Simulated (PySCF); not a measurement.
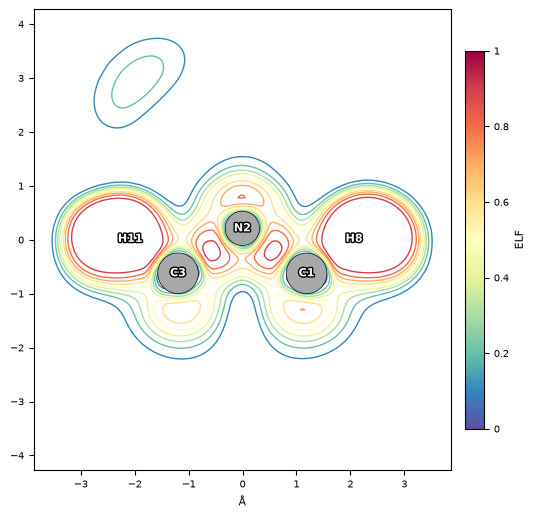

Figure. C3H11AlClN (SMILES C[N+](C)(C)[AlH2-][Cl]). Electron localisation function on the plane of atoms N2, C3 and H11. Grey discs cover the atomic cores.

Geometry: GFN2-xTB.

The calculation used PBE0/pcSseg-1, SCF density, gas phase, non-relativistic (PySCF 2.14.0).

```yaml
atoms:
  - { symbol: C, position_ang: [-1.1924, 0.8715, -0.2983] }
  - { symbol: N, position_ang: [-0.1371, -0.0616, 0.0663] }
  - { symbol: C, position_ang: [-0.4189, -1.3764, -0.4896] }
  - { symbol: C, position_ang: [-0.0059, -0.1260, 1.5139] }
  - { symbol: Al, position_ang: [1.5987, 0.7098, -0.7726] }
  - { symbol: Cl, position_ang: [3.0924, -0.5885, -0.2707] }
  - { symbol: H, position_ang: [-2.1637, 0.5587, 0.0973] }
  - { symbol: H, position_ang: [-0.9417, 1.8580, 0.0882] }
  - { symbol: H, position_ang: [-1.2454, 0.9398, -1.3837] }
  - { symbol: H, position_ang: [-1.3829, -1.7630, -0.1431] }
  - { symbol: H, position_ang: [0.3726, -2.0674, -0.2016] }
  - { symbol: H, position_ang: [-0.4277, -1.3037, -1.5777] }
  - { symbol: H, position_ang: [0.7793, -0.8350, 1.7742] }
  - { symbol: H, position_ang: [0.2869, 0.8570, 1.8843] }
  - { symbol: H, position_ang: [-0.9432, -0.4301, 1.9910] }
  - { symbol: H, position_ang: [1.1311, 0.6899, -2.2588] }
  - { symbol: H, position_ang: [1.5910, 2.0790, -0.0288] }
```

What does the map show?

Answer. The plane passes through C, N and H nuclei. C–N (1.45 Å): the ELF peaks at about 0.95 between the atoms (localised, covalent bonding). C–H (1.09 Å): the ELF climbs to about 1 towards the hydrogen, as it does in any bond to H; a covalent bond by its length.

The PBE0/pcSseg-1 NMR shielding run behind this (17 atoms in its input) took 52 s (wall time) on one thread of Arm Neoverse N1, with a peak memory of 0.72 GiB. The host was shared with other jobs, which can slow a run.
